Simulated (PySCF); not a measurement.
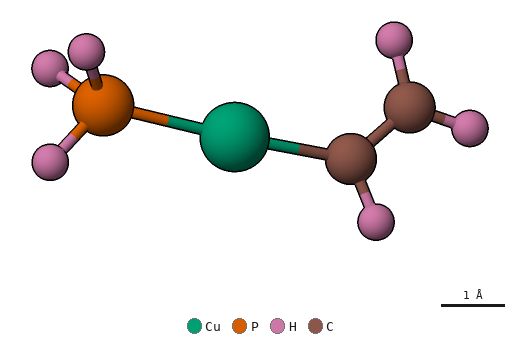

Starting structure of C₂H₆CuP. Style: ball-and-stick. Shown at a tilt.

The start comes from GFN2-xTB. Its atoms were then displaced at random by about 0.03 Å.

Theory: PBE0-D3(BJ)/def2-SVP geometry optimisation, gas phase in PySCF 2.14.0, density-fitted response routines.

```xyz
10

Cu   -0.0227   -0.4020    0.2620
P    -0.1076   -0.3463    2.4691
H     1.0041   -0.1130    3.1743
H    -0.3773   -1.4392    3.1897
H    -0.8746    0.5403    3.1594
C    -0.0845   -0.2616   -1.7249
C     0.2299    0.7331   -2.5351
H    -0.2736   -1.1776   -2.2880
H     0.4615    1.7400   -2.1140
H     0.1693    0.6495   -3.5881
```

**Predict the outcome.**

The atom that moves furthest after the best rigid fit is H3 (0.14 Å). Largest moves by element: H 0.14 Å, Cu 0.08 Å, C 0.08 Å, P 0.05 Å. Among the contacts that change: Cu1–C6 1.993 → 1.907 Å, P2–H3 1.337 → 1.420 Å, P2–H5 1.360 → 1.420 Å, C7–H10 1.058 → 1.101 Å. Among the angles between lasting bonds that change: H3–P2–H4 91.5° → 97.6°, Cu1–C6–C7 131.1° → 125.3°, P2–Cu1–C6 173.2° → 178.8°. The energy falls by 9.53 kcal/mol in 6 geometry steps.

Final geometry:

```xyz
10

Cu   -0.0659   -0.3567    0.2086
P    -0.0738   -0.3380    2.4279
H     1.1206   -0.0441    3.1368
H    -0.4375   -1.5046    3.1507
H    -0.9230    0.5754    3.1068
C    -0.0624   -0.3322   -1.6979
C     0.2091    0.7398   -2.4605
H    -0.3023   -1.2454   -2.2692
H     0.4650    1.7207   -2.0378
H     0.1949    0.7083   -3.5610
```

After the run, drawn alike:

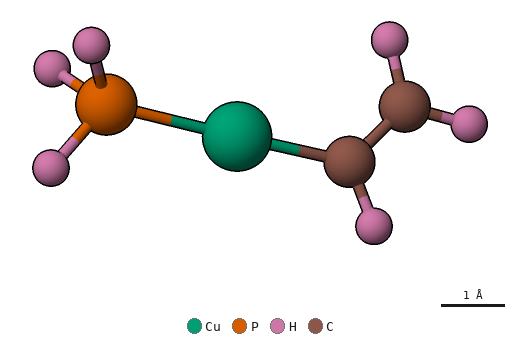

Time and hardware: the PBE0-D3(BJ)/def2-SVP geometry optimisation behind this (10 atoms in its input) took 34 s of wall time on one thread of Arm Neoverse V1, with a peak memory of 0.43 GiB. The host was shared with other jobs.
